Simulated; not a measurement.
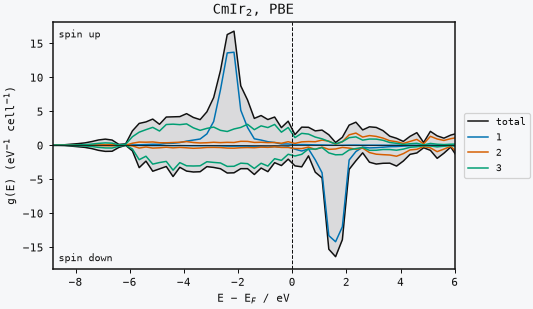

Density of states. Energies are counted from the Fermi level. The partial curves are projected on Löwdin-orthogonalised atomic shells. Spin-down states are drawn negative.

Structure: CmIr₂, space group P1 (No. 1), 6 atoms in the cell, a distorted cell.

Method: DFT with PBE, PAW plane waves, spin-polarised, 4×4×4 k mesh, 420 eV cutoff.

Question: The numbered curves are projections. Which is which? The candidates: Cm 5f, Cm 6d, Ir 5d.

Answer: 1 is Cm 5f; 2 is Cm 6d; 3 is Ir 5d.

Question: What is the density of states at the Fermi level?

Answer: It is a metal. The density of states at the Fermi level is about 5.1 per eV and cell (mean within 0.25 eV), or 0.85 per atom.

This magnetic state lies 5 meV an atom above the lowest one found. The atoms aren't at rest in this cell (largest force 5.6 eV/Å), so the relaxed material can differ. The cell is at 11 GPa in this functional. Spin-orbit coupling is left out, which matters for Cm and Ir.

The run behind this (6 atoms in its input) took 96 s of wall time on one thread (processor not recorded). The program was a development build.
